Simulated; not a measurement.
## Geometry relaxation, with input and output: C₂H₆BFO (part 1 of 2)

The run: geometry relaxation of C₂H₆BFO, SMILES COB(C)F. Method and program: MP2/6-31G*, RHF.

The geometry comes from this level: PBE0-D4/def2-TZVP. Figures and captions count atoms from 1; the log counts them from 0 in places.

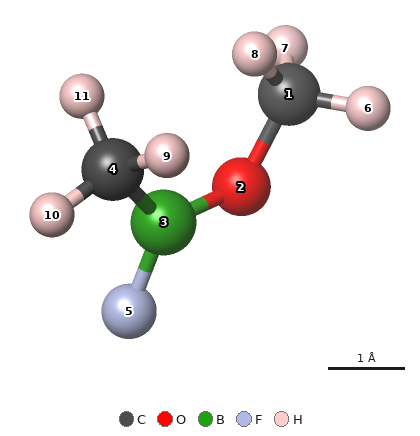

Figure 1. The input geometry (ball-and-stick view, seen at a tilt; atoms are numbered from 1 in the order of the input). Bond lengths as drawn: B–C 1.57 Å, B–F 1.33 Å, B–O 1.35 Å, C–H 1.09 Å and C–O 1.41 Å.

The input:
```yaml
crystal:
  periodic: [false, false, false]
  atoms:
    - {symbol: C, position_ang: [-1.364400, 0.711100, 0.538500]}
    - {symbol: O, position_ang: [-0.241000, 1.227800, -0.135300]}
    - {symbol: B, position_ang: [0.818600, 0.482700, -0.508900]}
    - {symbol: C, position_ang: [0.993200, -1.057900, -0.270600]}
    - {symbol: F, position_ang: [1.779200, 1.165200, -1.136000]}
    - {symbol: H, position_ang: [-1.458500, 1.207100, 1.506900]}
    - {symbol: H, position_ang: [-2.259100, 0.924300, -0.050000]}
    - {symbol: H, position_ang: [-1.294000, -0.367700, 0.698100]}
    - {symbol: H, position_ang: [0.947600, -1.307000, 0.794000]}
    - {symbol: H, position_ang: [1.947400, -1.412800, -0.660100]}
    - {symbol: H, position_ang: [0.196300, -1.629800, -0.756000]}
basis:
  gaussian: {orbitals: "6-31G*"}
correlation: {method: mp2}
relax: {f_tol: 0.002}
output: {orbitals: {seedname: orbitals}}
```

Run on 1 thread of Arm Neoverse V2, 24 GiB of memory available, shared host.

Command:
```bash
dft run run.yaml --threads 1 --pin off --max-ram 3480MiB --events-out events.jsonl --progress --plain --runs-dir runs
```

Log:
```
The last accepted step is kept in runs//last_step.txt (removed where the run ends without a failure and the disk answers)
Functional definition: HF
  name "HF"
  exchange = exact_x
  correlation = 0
these checks for a lower state are left out or cut short: cluster_reference
969 factors; integrals over basis functions are off by at most 4.0e-4 eV
mean field evaluation 1: about -7570.9516 eV, gradient 3.6e1 eV
mean field evaluation 2: about -7571.0180 eV, gradient 3.6e1 eV
mean field evaluation 4: about -7573.7509 eV, gradient 3.6e0 eV
mean field evaluation 8: about -7573.7865 eV, gradient 1.1e-4 eV
mean field -7573.78646590 eV, -278.3315189248 hartree, gradient 4.2e-6 eV, S^2 0.000000; 0 other end points of the search recorded, 0 dependent functions left out
5 core orbitals not correlated: weight in the atoms' cores, before any rotation towards them, 1.000 or more for the frozen orbitals, at most 0.000 for the correlated occupied ones
reference -7573.78646590 eV, -278.3315189248 hartree; 15, 15 occupied and 67, 67 virtual orbitals, 969 factors
second order -18.55607756 eV of doubles, -0.00000000 eV of singles
the calculation of the forces begins
relax step   1: F+E_penalty+E_count = -7592.34254345 eV  Δ(F+E_penalty+E_count) = +0.000e0 eV  max|allowed force component| = 5.061e-1 eV/Å  Δτ_max = 0.0000 Å  (43 SCF iters, accepted)
these checks for a lower state are left out or cut short: starts, cluster_reference, orbital_swaps, neighbouring_geometries, increment
969 factors; integrals over basis functions are off by at most 4.0e-4 eV
mean field evaluation 16: about -7573.7760 eV, gradient 3.4e-1 eV
mean field -7573.77622981 eV, -278.3311427556 hartree, gradient 7.2e-6 eV, S^2 0.000000; 0 other end points of the search recorded, 0 dependent functions left out
[... from here on the field's lines of each further geometry are left out, up to the last ...]
relax step   2: F+E_penalty+E_count = -7592.35247090 eV  Δ(F+E_penalty+E_count) = -9.927e-3 eV  max|allowed force component| = 2.451e-1 eV/Å  Δτ_max = 0.0125 Å  (42 SCF iters, accepted)
relax step   3: F+E_penalty+E_count = -7592.35493889 eV  Δ(F+E_penalty+E_count) = -2.468e-3 eV  max|allowed force component| = 4.832e-2 eV/Å  Δτ_max = 0.0070 Å  (43 SCF iters, accepted)
relax step   4: F+E_penalty+E_count = -7592.35507466 eV  Δ(F+E_penalty+E_count) = -1.358e-4 eV  max|allowed force component| = 1.762e-2 eV/Å  Δτ_max = 0.0039 Å  (32 SCF iters, accepted)
relax step   5: F+E_penalty+E_count = -7592.35509263 eV  Δ(F+E_penalty+E_count) = -1.797e-5 eV  max|allowed force component| = 1.849e-2 eV/Å  Δτ_max = 0.0039 Å  (32 SCF iters, accepted)
relax step   6: F+E_penalty+E_count = -7592.35511988 eV  Δ(F+E_penalty+E_count) = -2.725e-5 eV  max|allowed force component| = 3.949e-3 eV/Å  Δτ_max = 0.0013 Å  (32 SCF iters, accepted)
relax step   7: F+E_penalty+E_count = -7592.35512424 eV  Δ(F+E_penalty+E_count) = -4.362e-6 eV  max|allowed force component| = 4.389e-3 eV/Å  Δτ_max = 0.0021 Å  (32 SCF iters, accepted)
relax step   8: F+E_penalty+E_count = -7592.35513186 eV  Δ(F+E_penalty+E_count) = -7.612e-6 eV  max|allowed force component| = 3.683e-3 eV/Å  Δτ_max = 0.0042 Å  (31 SCF iters, accepted)
relax step   9: F+E_penalty+E_count = -7592.35515817 eV  Δ(F+E_penalty+E_count) = -2.632e-5 eV  max|allowed force component| = 2.489e-2 eV/Å  Δτ_max = 0.0419 Å  (42 SCF iters, accepted)
relax step  10: F+E_penalty+E_count = -7592.35519241 eV  Δ(F+E_penalty+E_count) = -3.424e-5 eV  max|allowed force component| = 1.523e-2 eV/Å  Δτ_max = 0.0049 Å  (32 SCF iters, accepted)
relax step  11: F+E_penalty+E_count = -7592.35527579 eV  Δ(F+E_penalty+E_count) = -8.338e-5 eV  max|allowed force component| = 8.864e-3 eV/Å  Δτ_max = 0.0200 Å  (32 SCF iters, accepted)
relax step  12: F+E_penalty+E_count = -7592.34621905 eV  Δ(F+E_penalty+E_count) = +9.057e-3 eV  max|allowed force component| = 4.591e-1 eV/Å  Δτ_max = 0.1901 Å  (40 SCF iters, rejected (line search))
relax step  13: F+E_penalty+E_count = -7592.35538356 eV  Δ(F+E_penalty+E_count) = -1.078e-4 eV  max|allowed force component| = 2.074e-2 eV/Å  Δτ_max = 0.0188 Å  (42 SCF iters, accepted)
relax step  14: F+E_penalty+E_count = -7592.35489862 eV  Δ(F+E_penalty+E_count) = +4.849e-4 eV  max|allowed force component| = 1.165e-1 eV/Å  Δτ_max = 0.0983 Å  (40 SCF iters, rejected (line search))
relax step  15: F+E_penalty+E_count = -7592.35575961 eV  Δ(F+E_penalty+E_count) = -3.761e-4 eV  max|allowed force component| = 1.990e-2 eV/Å  Δτ_max = 0.0479 Å  (41 SCF iters, accepted)
relax step  16: F+E_penalty+E_count = -7592.35593244 eV  Δ(F+E_penalty+E_count) = -1.728e-4 eV  max|allowed force component| = 8.355e-2 eV/Å  Δτ_max = 0.0488 Å  (41 SCF iters, accepted)
relax step  17: F+E_penalty+E_count = -7592.35620755 eV  Δ(F+E_penalty+E_count) = -2.751e-4 eV  max|allowed force component| = 4.995e-2 eV/Å  Δτ_max = 0.0049 Å  (32 SCF iters, accepted)
relax step  18: F+E_penalty+E_count = -7592.35703698 eV  Δ(F+E_penalty+E_count) = -8.294e-4 eV  max|allowed force component| = 5.274e-2 eV/Å  Δτ_max = 0.0601 Å  (41 SCF iters, accepted)
relax step  19: F+E_penalty+E_count = -7592.35320960 eV  Δ(F+E_penalty+E_count) = +3.827e-3 eV  max|allowed force component| = 3.730e-1 eV/Å  Δτ_max = 0.1680 Å  (40 SCF iters, rejected (line search))
relax step  20: F+E_penalty+E_count = -7592.35772703 eV  Δ(F+E_penalty+E_count) = -6.900e-4 eV  max|allowed force component| = 3.812e-2 eV/Å  Δτ_max = 0.0703 Å  (41 SCF iters, accepted)
relax step  21: F+E_penalty+E_count = -7592.35635335 eV  Δ(F+E_penalty+E_count) = +1.374e-3 eV  max|allowed force component| = 2.384e-1 eV/Å  Δτ_max = 0.0839 Å  (41 SCF iters, rejected (line search))
relax step  22: F+E_penalty+E_count = -7592.35881563 eV  Δ(F+E_penalty+E_count) = -1.089e-3 eV  max|allowed force component| = 2.420e-2 eV/Å  Δτ_max = 0.0418 Å  (42 SCF iters, accepted)
relax step  23: F+E_penalty+E_count = -7592.35953465 eV  Δ(F+E_penalty+E_count) = -7.190e-4 eV  max|allowed force component| = 4.447e-2 eV/Å  Δτ_max = 0.0411 Å  (42 SCF iters, accepted)
relax step  24: F+E_penalty+E_count = -7592.36020549 eV  Δ(F+E_penalty+E_count) = -6.708e-4 eV  max|allowed force component| = 1.175e-1 eV/Å  Δτ_max = 0.0614 Å  (41 SCF iters, accepted)
relax step  25: F+E_penalty+E_count = -7592.36072965 eV  Δ(F+E_penalty+E_count) = -5.242e-4 eV  max|allowed force component| = 1.079e-1 eV/Å  Δτ_max = 0.0238 Å  (43 SCF iters, accepted)
relax step  26: F+E_penalty+E_count = -7592.36143036 eV  Δ(F+E_penalty+E_count) = -7.007e-4 eV  max|allowed force component| = 1.327e-1 eV/Å  Δτ_max = 0.0796 Å  (41 SCF iters, accepted)
relax step  27: F+E_penalty+E_count = -7592.36025022 eV  Δ(F+E_penalty+E_count) = +1.180e-3 eV  max|allowed force component| = 2.148e-1 eV/Å  Δτ_max = 0.0633 Å  (41 SCF iters, rejected (line search))
relax step  28: F+E_penalty+E_count = -7592.36319491 eV  Δ(F+E_penalty+E_count) = -1.765e-3 eV  max|allowed force component| = 4.223e-2 eV/Å  Δτ_max = 0.0316 Å  (42 SCF iters, accepted)
relax step  29: F+E_penalty+E_count = -7592.36417573 eV  Δ(F+E_penalty+E_count) = -9.808e-4 eV  max|allowed force component| = 1.021e-2 eV/Å  Δτ_max = 0.0538 Å  (41 SCF iters, accepted)
relax step  30: F+E_penalty+E_count = -7592.36090832 eV  Δ(F+E_penalty+E_count) = +3.267e-3 eV  max|allowed force component| = 3.076e-1 eV/Å  Δτ_max = 0.1464 Å  (41 SCF iters, rejected (line search))
relax step  31: F+E_penalty+E_count = -7592.36435299 eV  Δ(F+E_penalty+E_count) = -1.773e-4 eV  max|allowed force component| = 3.772e-2 eV/Å  Δτ_max = 0.0443 Å  (42 SCF iters, accepted)
relax step  32: F+E_penalty+E_count = -7592.36502508 eV  Δ(F+E_penalty+E_count) = -6.721e-4 eV  max|allowed force component| = 2.077e-2 eV/Å  Δτ_max = 0.0467 Å  (42 SCF iters, accepted)
relax step  33: F+E_penalty+E_count = -7592.36394021 eV  Δ(F+E_penalty+E_count) = +1.085e-3 eV  max|allowed force component| = 1.482e-1 eV/Å  Δτ_max = 0.0960 Å  (41 SCF iters, rejected (line search))
relax step  34: F+E_penalty+E_count = -7592.36526551 eV  Δ(F+E_penalty+E_count) = -2.404e-4 eV  max|allowed force component| = 5.558e-2 eV/Å  Δτ_max = 0.0469 Å  (42 SCF iters, accepted)
relax step  35: F+E_penalty+E_count = -7592.36533914 eV  Δ(F+E_penalty+E_count) = -7.362e-5 eV  max|allowed force component| = 3.790e-2 eV/Å  Δτ_max = 0.0247 Å  (42 SCF iters, accepted)
relax step  36: F+E_penalty+E_count = -7592.36558680 eV  Δ(F+E_penalty+E_count) = -2.477e-4 eV  max|allowed force component| = 5.271e-3 eV/Å  Δτ_max = 0.0145 Å  (33 SCF iters, accepted)
relax step  37: F+E_penalty+E_count = -7592.36557350 eV  Δ(F+E_penalty+E_count) = +1.329e-5 eV  max|allowed force component| = 3.460e-2 eV/Å  Δτ_max = 0.0045 Å  (31 SCF iters, rejected (line search))
relax step  38: F+E_penalty+E_count = -7592.36559769 eV  Δ(F+E_penalty+E_count) = -1.089e-5 eV  max|allowed force component| = 2.775e-3 eV/Å  Δτ_max = 0.0022 Å  (31 SCF iters, accepted)
relax step  39: F+E_penalty+E_count = -7592.36564356 eV  Δ(F+E_penalty+E_count) = -4.587e-5 eV  max|allowed force component| = 1.448e-2 eV/Å  Δτ_max = 0.0196 Å  (43 SCF iters, accepted)
relax step  40: F+E_penalty+E_count = -7592.36567046 eV  Δ(F+E_penalty+E_count) = -2.690e-5 eV  max|allowed force component| = 1.411e-2 eV/Å  Δτ_max = 0.0165 Å  (32 SCF iters, accepted)
relax step  41: F+E_penalty+E_count = -7592.36569497 eV  Δ(F+E_penalty+E_count) = -2.451e-5 eV  max|allowed force component| = 9.094e-3 eV/Å  Δτ_max = 0.0139 Å  (31 SCF iters, accepted)
relax step  42: F+E_penalty+E_count = -7592.36563090 eV  Δ(F+E_penalty+E_count) = +6.407e-5 eV  max|allowed force component| = 3.230e-2 eV/Å  Δτ_max = 0.0339 Å  (42 SCF iters, rejected (line search))
relax step  43: F+E_penalty+E_count = -7592.36572117 eV  Δ(F+E_penalty+E_count) = -2.620e-5 eV  max|allowed force component| = 7.602e-3 eV/Å  Δτ_max = 0.0168 Å  (32 SCF iters, accepted)
relax step  44: F+E_penalty+E_count = -7592.36573420 eV  Δ(F+E_penalty+E_count) = -1.303e-5 eV  max|allowed force component| = 7.938e-3 eV/Å  Δτ_max = 0.0136 Å  (31 SCF iters, accepted)
relax step  45: F+E_penalty+E_count = -7592.36573932 eV  Δ(F+E_penalty+E_count) = -5.115e-6 eV  max|allowed force component| = 7.589e-3 eV/Å  Δτ_max = 0.0060 Å  (31 SCF iters, accepted)
relax step  46: F+E_penalty+E_count = -7592.36574613 eV  Δ(F+E_penalty+E_count) = -6.816e-6 eV  max|allowed force component| = 5.047e-3 eV/Å  Δτ_max = 0.0084 Å  (31 SCF iters, accepted)
relax step  47: F+E_penalty+E_count = -7592.36574872 eV  Δ(F+E_penalty+E_count) = -2.586e-6 eV  max|allowed force component| = 3.220e-3 eV/Å  Δτ_max = 0.0056 Å  (31 SCF iters, accepted)
relax step  48: F+E_penalty+E_count = -7592.36574264 eV  Δ(F+E_penalty+E_count) = +6.079e-6 eV  max|allowed force component| = 1.111e-2 eV/Å  Δτ_max = 0.0056 Å  (31 SCF iters, rejected (line search))
5 core orbitals not correlated: weight in the atoms' cores, before any rotation towards them, 1.000 or more for the frozen orbitals, at most 0.000 for the correlated occupied ones
reference -7573.77423711 eV, -278.3310695254 hartree; 15, 15 occupied and 67, 67 virtual orbitals, 969 factors
second order -18.59151252 eV of doubles, -0.00000000 eV of singles
the calculation of the forces begins
relax step  49: F+E_penalty+E_count = -7592.36574963 eV  Δ(F+E_penalty+E_count) = -9.112e-7 eV  max|allowed force component| = 1.263e-3 eV/Å  Δτ_max = 0.0027 Å  (30 SCF iters, accepted)
```

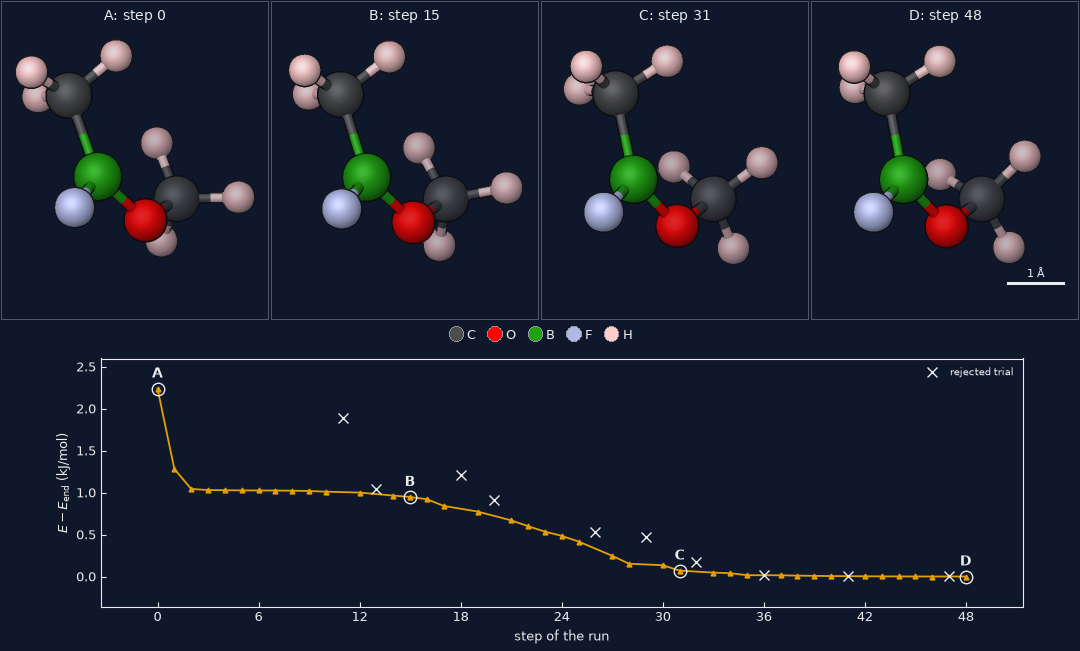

Figure 2. Frames of the relaxation (ball-and-stick view, seen at a tilt) above the curves, on which the letters mark them (the first geometry is step 0 here and step 1 in the log).

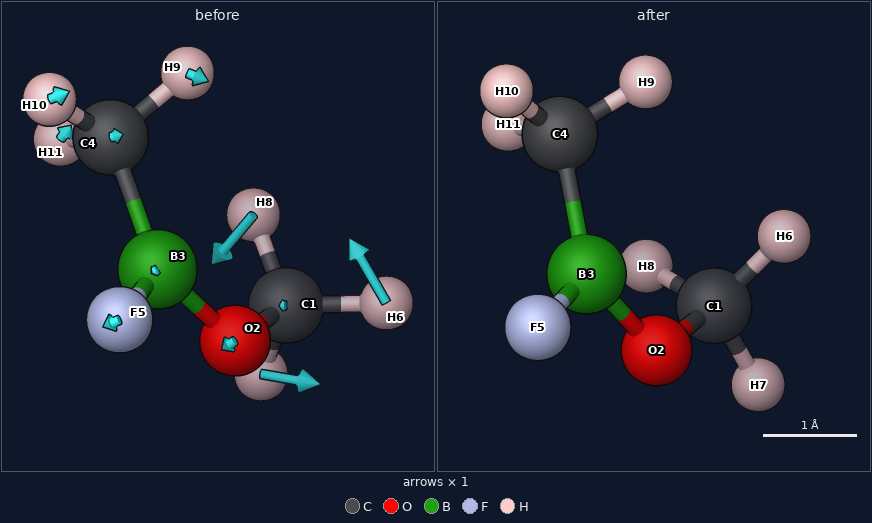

Figure 3. Before (left) and after (right) the relaxation, at one scale (ball-and-stick view, seen at a tilt). The teal arrows give the displacements, at true length. The atom that moves furthest after the best rigid fit is H6 (0.84 Å). Largest moves by element: H 0.84 Å, F 0.23 Å, O 0.21 Å, C 0.16 Å, B 0.10 Å. Among the contacts that change: C1–O2 1.408 → 1.428 Å, O2–B3 1.348 → 1.361 Å, B3–F5 1.335 → 1.346 Å, B3–C4 1.569 → 1.575 Å. Among the angles that change: C1–O2–B3 123.8° → 120.6°, O2–C1–H7 108.9° → 106.9°. After 48 geometry steps the energy has fallen by 2.24 kJ/mol. The largest force component goes from 0.51 to 0.0013 eV/Å. The line search rejected the trial steps at points 11, 13, 18, 20, 26, 29, 32, 36 and more (counted from 0) and went back. (Atoms are counted from 1 in the order of the input.)

```
these checks for a lower state are left out or cut short: cluster_reference
969 factors; integrals over basis functions are off by at most 4.0e-4 eV
mean field -7573.77423711 eV, -278.3310695254 hartree, gradient 2.0e-6 eV, S^2 0.000000; 1 other end points of the search recorded, 0 dependent functions left out
5 core orbitals not correlated: weight in the atoms' cores, before any rotation towards them, 1.000 or more for the frozen orbitals, at most 0.000 for the correlated occupied ones
reference -7573.77423711 eV, -278.3310695254 hartree; 15, 15 occupied and 67, 67 virtual orbitals, 969 factors
second order -18.59151252 eV of doubles, -0.00000000 eV of singles
the calculation of the forces begins
Total energy: -7592.36574963 eV, -279.0142950086 hartree
Atom 0 at    -1.390726     0.657310     0.451583 Å, force     0.000509     0.000888    -0.000731 eV/Å
Atom 1 at    -0.333929     1.208005    -0.336062 Å, force    -0.000384    -0.001263     0.000329 eV/Å
Atom 2 at     0.782868     0.478523    -0.604098 Å, force     0.000132     0.000584     0.000431 eV/Å
Atom 3 at     1.039786    -0.996445    -0.116581 Å, force     0.000094     0.000198     0.000199 eV/Å
Atom 4 at     1.702807     1.113809    -1.353768 Å, force    -0.000463    -0.000086     0.000007 eV/Å
Atom 5 at    -1.061431     0.478206     1.478749 Å, force    -0.000083    -0.000108     0.000023 eV/Å
Atom 6 at    -2.196902     1.390694     0.457217 Å, force     0.000326    -0.000245     0.000045 eV/Å
Atom 7 at    -1.759204    -0.278634     0.023192 Å, force     0.000089     0.000159     0.000027 eV/Å
Atom 8 at     0.942640    -1.081586     0.970406 Å, force    -0.000084     0.000087    -0.000016 eV/Å
Atom 9 at     2.034439    -1.342980    -0.400631 Å, force     0.000140    -0.000006    -0.000139 eV/Å
Atom 10 at     0.304954    -1.683902    -0.549407 Å, force    -0.000278    -0.000208    -0.000175 eV/Å
Dipole moment:    -0.348444    -0.359749     0.331763 e Å
Checks for a lower state left out: cluster_reference
```

Trajectory as extended XYZ (Å, eV, eV/Å), 20 of the 49 frames kept, from step=1 to step=49:
```
11
Properties=species:S:1:pos:R:3:forces:R:3 step=1 energy=-7592.34254
C    -1.3644    0.7111    0.5385   -0.4294  -0.2621   0.2718
O    -0.2410    1.2278   -0.1353   -0.0043   0.5061  -0.1075
B     0.8186    0.4827   -0.5089    0.0192  -0.3331   0.0641
C     0.9932   -1.0579   -0.2706   -0.0541  -0.2142   0.0714
F     1.7792    1.1652   -1.1360    0.4195   0.2879  -0.2720
H    -1.4585    1.2071    1.5069    0.0200   0.0198   0.0138
H    -2.2591    0.9243   -0.0500   -0.0013   0.0132  -0.0297
H    -1.2940   -0.3677    0.6981   -0.0126  -0.0041   0.0064
H     0.9476   -1.3070    0.7940    0.0174  -0.0058   0.0167
H     1.9474   -1.4128   -0.6601    0.0286   0.0070  -0.0146
H     0.1963   -1.6298   -0.7560   -0.0031  -0.0145  -0.0205
```

The run behind this (11 atoms in its input) took 2.5 min of wall time on one thread of Arm Neoverse V2. The machine was shared with other jobs. The program was a development build.
